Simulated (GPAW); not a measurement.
# Where the electrons go in V₃Au

V₃Au (space group Pm3̄m, No. 221), with a = 3.883 Å. Plotted is the PBE density from GPAW (a 450 eV cutoff and 6 × 6 × 6 k-points) minus the superposed densities of free spherical atoms, in a plane that holds the shortest Au–V distance. The geometry is the one relaxed with PBE. The run is spin-polarised and started ferromagnetic. Red marks more electrons than in the free atoms, blue fewer; grey discs hide the 0.65 Å about each nucleus in or near the plane. Values under −0.08 e/Å³, found near nuclei, share the last colour.

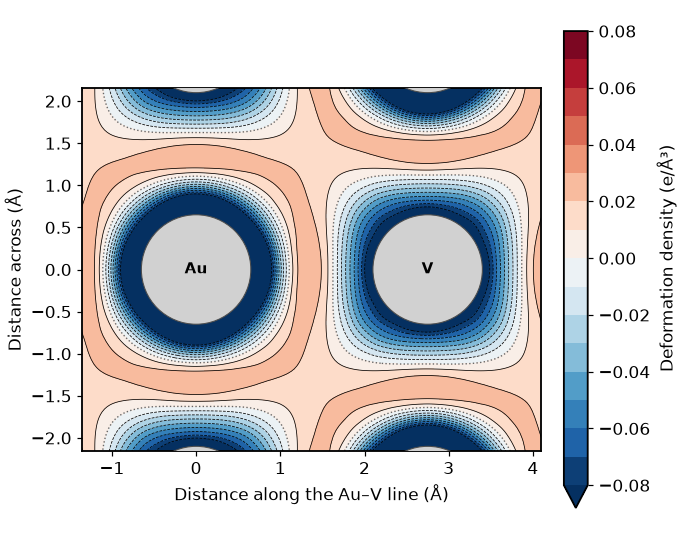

Au and V are 2.75 Å apart, and the deformation density between them is highest about halfway, at 0.033 e/Å³. There is no strong ridge between the nuclei, as is usual for metals, whose bonding electrons are spread over the whole crystal. Whether V₃Au takes this structure at room conditions isn't tested here.

Values given without a source come from calculations.

Cost of the run (GPAW, SCF and density, PBE, spin-polarised, V3Au, 4 atoms, k-mesh 6×6×6, cutoff 450 eV): 33 s of wall time on 4 MPI ranks of Arm Neoverse N1, shared host.
